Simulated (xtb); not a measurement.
**CH4GaOS (SMILES C[O][Ga][SH]): GFN1-xTB**

Aim: the vertical doublet–quartet gap of CH4GaOS at GFN1-xTB, from 2 runs. 

The calculation is run with xtb 6.7.1.

17 further runs of the same task are left out: 17 set aside as unsound or not needed.

**1. Starting point**

The species is CH4GaOS (8 atoms), meant as a doublet with charge 0. SMILES: `C[O][Ga][SH]`. The shape comes from GFN2-xTB, which is rough for such elements, and wasn't checked as a minimum. This is one conformer, not always the lowest.

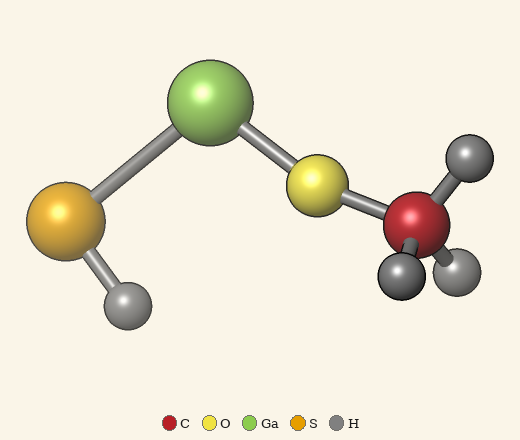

The structure, seen from a chosen angle (carbon red, oxygen yellow, gallium green, sulfur amber, hydrogen grey).

**2. Energy and forces at GFN1-xTB**

File mol.xyz:

```xyz
8

C     -0.51267000     1.24771000     0.50409000
O     -0.05096000    -0.07715000     0.41268000
Ga     0.43235000    -1.73409000     0.75732000
S      1.16829000    -2.68488000    -1.31586000
H      0.25738000     1.92782000     0.13128000
H     -1.41874000     1.36194000    -0.09600000
H     -0.74093000     1.51036000     1.53988000
H      0.86527000    -1.55172000    -1.93339000
```

Launch:

```sh
$ xtb --grad --gfn 1 --uhf 1 -- mol.xyz | tee mol.out
```

Log:

```text
* xtb version 6.7.1
   ID    Z sym.   atoms
    1    6 C      1
    2    8 O      2
    3   31 Ga     3
    4   16 S      4
    5    1 H      5-8

           -------------------------------------------------
          |                Calculation Setup                |
           -------------------------------------------------

          program call               : xtb --grad --gfn 1 --uhf 1 -- mol.xyz
          coordinate file            : mol.xyz
          omp threads                :                     1

           -------------------------------------------------
          |                 G F N 1 - x T B                 |
           -------------------------------------------------

      * Hamiltonian:
        H0-scaling (s, p, d)           1.850000    2.250000    2.000000
        zeta-weighting                 0.000000
      * Dispersion:
        s8                             2.400000
        a1                             0.630000
        a2                             5.000000
        s9                             0.000000
      * Repulsion:
        kExp                           1.500000
        rExp                           1.000000
      * Coulomb:
        alpha                          2.000000
        third order                    atomic
        anisotropic                    false
      * Halogen bond correction:
        rad-scale                      1.300000
        damping                        0.440000

          ...................................................
          :                      SETUP                      :
          :.................................................:
          :  # basis functions                  36          :
          :  # atomic orbitals                  34          :
          :  # shells                           18          :
          :  # electrons                        23          :
          :  # halogen bonds                     0          :
          :  max. iterations                   250          :
          :  Hamiltonian                  GFN1-xTB          :
          :  restarted?                      false          :
          :  GBSA solvation                  false          :
          :  PC potential                    false          :
          :  electronic temp.          300.0000000     K    :
          :  accuracy                    1.0000000          :
          :  -> integral cutoff          0.2500000E+02      :
          :  -> integral neglect         0.1000000E-07      :
          :  -> SCF convergence          0.1000000E-05 Eh   :
          :  -> wf. convergence          0.2000000E-04 e    :
          :  Broyden damping             0.4000000          :
          :  net charge                          0          :
          :  unpaired electrons                  1          :
          ...................................................

 iter      E             dE          RMSdq      gap      omega  full diag
   1    -14.0358410 -0.140358E+02  0.584E+00    5.32       0.0  T
   2    -14.0731604 -0.373194E-01  0.359E+00    5.74       1.0  T
   3    -14.0714368  0.172356E-02  0.170E+00    5.56       1.0  T
   4    -14.0799038 -0.846698E-02  0.282E-01    5.83       1.0  T
   5    -14.0801263 -0.222524E-03  0.253E-02    5.80       1.4  T
   6    -14.0801309 -0.454079E-05  0.142E-02    5.80       2.5  T
   7    -14.0801316 -0.713707E-06  0.187E-03    5.80      18.9  T
   8    -14.0801316 -0.102710E-07  0.104E-03    5.80      33.9  T
   9    -14.0801316 -0.452747E-08  0.984E-05    5.80     359.3  T
  10    -14.0801316 -0.321307E-10  0.198E-05    5.80    1787.2  T

   *** convergence criteria satisfied after 10 iterations ***

         #    Occupation            Energy/Eh            Energy/eV
      -------------------------------------------------------------
         1        2.0000           -0.8365445             -22.7635
       ...           ...                  ...                  ...
         6        2.0000           -0.5463328             -14.8665
         7        2.0000           -0.5081693             -13.8280
         8        2.0000           -0.4616886             -12.5632
         9        2.0000           -0.4400559             -11.9745
        10        2.0000           -0.4377741             -11.9124
        11        2.0000           -0.4054784             -11.0336
        12        1.0000           -0.3478149              -9.4645 (HOMO)
        13                         -0.1344867              -3.6596 (LUMO)
        14                         -0.1295673              -3.5257
        15                         -0.1239593              -3.3731
        16                         -0.0834651              -2.2712
        17                         -0.0821671              -2.2359
       ...                                ...                  ...
        34                          0.6504457              17.6995
      -------------------------------------------------------------
                  HL-Gap            0.2133282 Eh            5.8050 eV
             Fermi-level           -0.3088987 Eh           -8.4056 eV

 SCC (total)                   0 d,  0 h,  0 min,  0.010 sec
 SCC setup                      ...        0 min,  0.000 sec (  0.812%)
 Dispersion                     ...        0 min,  0.000 sec (  0.304%)
 classical contributions        ...        0 min,  0.000 sec (  0.146%)
 integral evaluation            ...        0 min,  0.003 sec ( 24.996%)
 iterations                     ...        0 min,  0.003 sec ( 31.243%)
 molecular gradient             ...        0 min,  0.004 sec ( 40.419%)
 printout                       ...        0 min,  0.000 sec (  1.949%)

         :::::::::::::::::::::::::::::::::::::::::::::::::::::
         ::                     SUMMARY                     ::
         :::::::::::::::::::::::::::::::::::::::::::::::::::::
         :: total energy             -14.004781905419 Eh    ::
         :: gradient norm              0.040188578280 Eh/a0 ::
         :: HOMO-LUMO gap              5.804956957510 eV    ::
         ::.................................................::
         :: SCC energy               -14.080131598758 Eh    ::
         :: -> electrostatic           0.052665449567 Eh    ::
         :: repulsion energy           0.077609745886 Eh    ::
         :: dispersion energy         -0.002260052548 Eh    ::
         :: halogen bond corr.         0.000000000000 Eh    ::
         :: add. restraining           0.000000000000 Eh    ::
         :: total charge               0.000000000000 e     ::
         :::::::::::::::::::::::::::::::::::::::::::::::::::::

           -------------------------------------------------
          |                Property Printout                |
           -------------------------------------------------

    * Orbital Energies and Occupations

         #    Occupation            Energy/Eh            Energy/eV
      -------------------------------------------------------------
         1        2.0000           -0.8365445             -22.7635
         2        2.0000           -0.7335177             -19.9600
         3        2.0000           -0.6313944             -17.1811
         4        2.0000           -0.5612651             -15.2728
         5        2.0000           -0.5471316             -14.8882
         6        2.0000           -0.5463328             -14.8665
         7        2.0000           -0.5081693             -13.8280
         8        2.0000           -0.4616886             -12.5632
         9        2.0000           -0.4400559             -11.9745
        10        2.0000           -0.4377741             -11.9124
        11        2.0000           -0.4054784             -11.0336
        12        1.0000           -0.3478149              -9.4645 (HOMO)
        13                         -0.1344867              -3.6596 (LUMO)
        14                         -0.1295673              -3.5257
        15                         -0.1239593              -3.3731
        16                         -0.0834651              -2.2712
        17                         -0.0821671              -2.2359
        18                         -0.0700638              -1.9065
        19                         -0.0505570              -1.3757
        20                         -0.0246636              -0.6711
        21                         -0.0219899              -0.5984
        22                         -0.0109103              -0.2969
        23                         -0.0079744              -0.2170
       ...                                ...                  ...
        34                          0.6504457              17.6995
      -------------------------------------------------------------
                  HL-Gap            0.2133282 Eh            5.8050 eV
             Fermi-level           -0.3088987 Eh           -8.4056 eV

  Mulliken/CM5 charges         n(s)   n(p)   n(d)
     1C     0.18323  0.06373   0.966  2.851  0.000
     2O    -0.51981 -0.61550   1.640  4.880  0.000
     3Ga    0.36064  0.39819   1.538  0.839  0.262
     4S    -0.20886 -0.28001   1.905  4.307 -0.003
     5H     0.01168  0.07071   0.988  0.000  0.000
     6H     0.01100  0.07002   0.989  0.000  0.000
     7H     0.01072  0.06944   0.989  0.000  0.000
     8H     0.15140  0.22343   0.849  0.000  0.000

Wiberg/Mayer (AO) data.
largest (>0.10) Wiberg bond orders for each atom

 ---------------------------------------------------------------------------
     #   Z sym  total        # sym  WBO       # sym  WBO       # sym  WBO
 ---------------------------------------------------------------------------
     1   6 C    3.941 --     6 H    0.980     5 H    0.979     7 H    0.977
                             2 O    0.957
     2   8 O    2.154 --     3 Ga   1.075     1 C    0.957
     3  31 Ga   2.280 --     4 S    1.109     2 O    1.075
     4  16 S    2.141 --     3 Ga   1.109     8 H    0.942
     5   1 H    1.015 --     1 C    0.979
     6   1 H    1.015 --     1 C    0.980
     7   1 H    1.009 --     1 C    0.977
     8   1 H    0.989 --     4 S    0.942
 ---------------------------------------------------------------------------

Topologies differ in total number of bonds
Writing topology from bond orders to xtbtopo.mol

 dipole moment from electron density (au)
     X       Y       Z
  -0.3284   0.4482   0.7973  total (Debye):    2.470

           -------------------------------------------------
          | TOTAL ENERGY              -14.004781905419 Eh   |
          | GRADIENT NORM               0.040188578280 Eh/α |
          | HOMO-LUMO GAP               5.804956957510 eV   |
           -------------------------------------------------

------------------------------------------------------------------------
------------------------------------------------------------------------
 total:
 * wall-time:     0 d,  0 h,  0 min,  0.018 sec
 *  cpu-time:     0 d,  0 h,  0 min,  0.018 sec
 * ratio c/w:     1.000 speedup
 SCF:
 * wall-time:     0 d,  0 h,  0 min,  0.010 sec
 *  cpu-time:     0 d,  0 h,  0 min,  0.010 sec
 * ratio c/w:     1.000 speedup
```

Standard error:

```text
normal termination of xtb
```

Wall time 0.038 s (1 thread of Intel Xeon Platinum 8259CL at 2.50GHz (Skylake/Cascade Lake), shared host).

(Part 1 of 2 ends here.)
